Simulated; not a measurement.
# Bi2BH2: from a guess to a relaxed structure

Aim: relax a trial structure of Bi2BH2 and see where it ends.

Program: an electronic-structure code. Level of theory: DFT PBE, scalar-relativistic, plane waves, PAW. These are calculated values, not measurements.

## (1) The starting structure

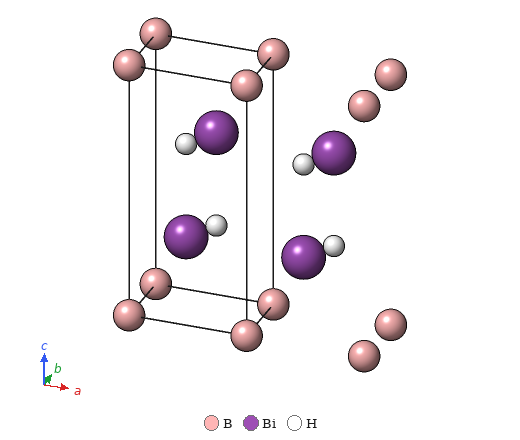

The starting structure, seen slightly off an axis (boron pink, bismuth purple, hydrogen white). 2×1×1 cells are drawn. Atoms on the faces are drawn again on the opposite ones.

Structure file:

```cif
data_structure
_symmetry_space_group_name_H-M 'P 1'
_symmetry_Int_Tables_number 1
_cell_length_a 4.1433
_cell_length_b 4.1433
_cell_length_c 6.9025
_cell_angle_alpha 90.000
_cell_angle_beta 90.000
_cell_angle_gamma 120.000
_cell_volume 102.62
loop_
_atom_site_label
_atom_site_type_symbol
_atom_site_fract_x
_atom_site_fract_y
_atom_site_fract_z
_atom_site_occupancy
B1 B 0.00000 0.00000 0.00000 1
Bi1 Bi 0.33333 0.66667 0.25710 1
Bi2 Bi 0.66667 0.33333 0.74290 1
H1 H 0.33333 0.66667 0.62860 1
H2 H 0.66667 0.33333 0.37140 1
```

A structure generator made this guess: species swapped into a database cell of SrMg2Sb2 (P-3m1, No. 164), with B on the Sr sites, H on the Mg sites and Bi on the Sb sites. Its size is a rough estimate.

## (2) Probe: one point on a coarse mesh

Contents of input.yaml:

```yaml
crystal:
  lattice:
    - [4.14326926, 0.0, 0.0]
    - [-2.07163463, 3.58817644, 0.0]
    - [0.0, 0.0, 6.90250979]
  atoms:
    - { symbol: B, position: [0.0, 0.0, 0.0] }
    - { symbol: Bi, position: [0.33333333, 0.66666667, 0.25709999] }
    - { symbol: Bi, position: [0.66666667, 0.33333333, 0.74290001] }
    - { symbol: H, position: [0.33333333, 0.66666667, 0.6286] }
    - { symbol: H, position: [0.66666667, 0.33333333, 0.3714] }
basis:
  ecutwfc: 420
kpoints:
  mp_grid: { grid: [6, 6, 4] }
hamiltonian:
  xc: pbe
scf:
  occupations: { method: gaussian, width: 0.1 }
  lower_state_search: "off"
output:
  forces: true
  stress: true
  eigenvalues: true
```

Launch:

```sh
$ dft run input.yaml --threads 1 --pin off --max-ram 2560MiB --backend cpu --events-out ev --progress --plain --runs-dir out
```

Output, shortened:

```text
Warning: RAYON_NUM_THREADS=1 ignored (pool sized by the plan → 1); use --threads N
[...]
Pseudopotentials: kind: paw
Pseudopotential: B, paw, valence charge 3, recommended cutoff 420 eV (normal), B.paw
Pseudopotential: Bi, paw, valence charge 15, recommended cutoff 420 eV (normal), Bi.paw
Pseudopotential: H, paw, valence charge 1, recommended cutoff 420 eV (normal), H.paw
Functional definition: PBE
[...]
Crystal: 5 atoms, lattice volume = 102.618 Å³
Basis set: ecut = 420 eV, 1979 PW (Γ), exchange–correlation on 60×60×96 points (8 copies of the dense FFT grid, shifted against one another)
Bands: 23, of which v1, the nominal top of the filled ones, is band 18 counted from 1 (17 counted from 0)
Symmetry: 12 space group operations
[...]
SCF converged after 7 iterations
Free energy (F): -24975.355278 eV
[...]
E sigma→0 (E₀):  -24975.347140 eV
Entropy (-TS):   -0.016276 eV (-3.255 meV/atom)
Fermi energy:    6.825614 eV
[...]
--- Forces (eV/Å), atoms counted from 1 ---
  atom   1  B      0.00000000     0.00000000     0.00000000
  atom   2  Bi    -0.00000000     0.00000000    -1.39285534
  atom   3  Bi     0.00000000    -0.00000000     1.39285534
  atom   4  H     -0.00000000    -0.00000000    -0.08364097
  atom   5  H      0.00000000     0.00000000     0.08364097
[...]
--- Stress (GPa, compression-positive) ---
      -10.163682       0.000000      -0.000000
       -0.000000     -10.163682      -0.000000
       -0.000000      -0.000000     -11.798110
  P = ⅓ Tr σ = -10.7085 GPa (-107.085 kbar)
--- Band table (eV; the first three rows and the last of 24) ---
[... band rows left out ...]
[...]
```

Run time: 2.5 s. Hardware: 1 thread of Arm Neoverse V2, shared host; peak memory 0.36 GiB.

Read-out: pressure -10.7 GPa, largest force 1.39 eV/Å, gap on this mesh none (metal). A cheap, loose relaxation comes first.

(Part 1 of 3 ends here.)
